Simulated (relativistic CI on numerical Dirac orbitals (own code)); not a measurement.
## Relativistic CI calculation, with input and output: Os⁵⁺

Os⁵⁺. Computed at this level: Dirac-Coulomb-Breit CI, KLI orbitals optimised for each configuration, model QED (radiative potential, 1s self-energy scaled to tabulated hydrogen-like ionisation energies), valence Slater integrals scaled by 0.65, one configuration in a parametric crystal field (relativistic CI on numerical Dirac orbitals, in-house).

Input:
```
atom Os  Z=76  charge=5  electrons=71
nucleus A=192  rms_radius_fm=5.4126
hamiltonian dirac-coulomb  breit=on  qed=on  c_scale=1
orbitals kli  potential=per-configuration
slater_scale 0.65
correlation none
mixing on
configurations
  [Xe] 4f14 5d3
end
crystal_field D4h 10Dq=59150 Ds=-270 Dt=-50
```

Hardware: 1 CPU thread, shared host.

The program writes its results to a structured record and prints no log; tables and figures of this report are taken from that record.

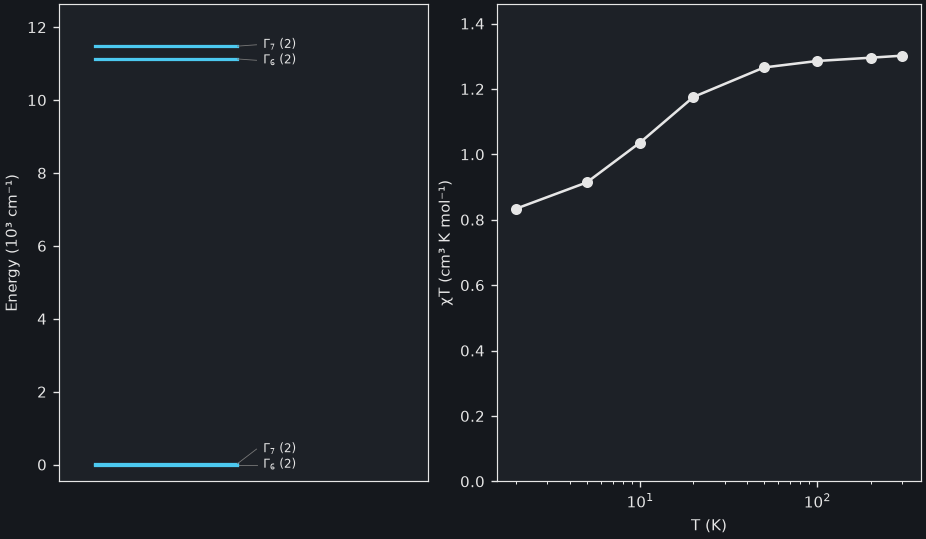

**Figure 1.** Os⁵⁺ (5d³) in a field of D4h symmetry with 10Dq = 59,150, Ds = −270, Dt = −50 cm⁻¹. Labels give the double-group representation and, in brackets, the degeneracy; the lowest 4 of 60 levels are drawn. One open-shell configuration in a parametric field without covalency; powder susceptibility by Van Vleck's formula. The ground level is Γ₆, a Kramers doublet, with total spin S = 1.44 (from expectation values); its principal g values, for an effective spin of 1/2, are 0.09, 0.09 and 4.99. The next level lies at 26 cm⁻¹ (Γ₇). The field lowers the ground state by 60,400 cm⁻¹ against the free ion. χT is 0.834 cm³ K mol⁻¹ at 2 K, 1.27 at 50 K and 1.30 at 300 K, an effective moment of 3.23 μB at room temperature.

Summary:

| quantity | value |
| --- | --- |
| outcome | converged |
| levels computed | 60 |
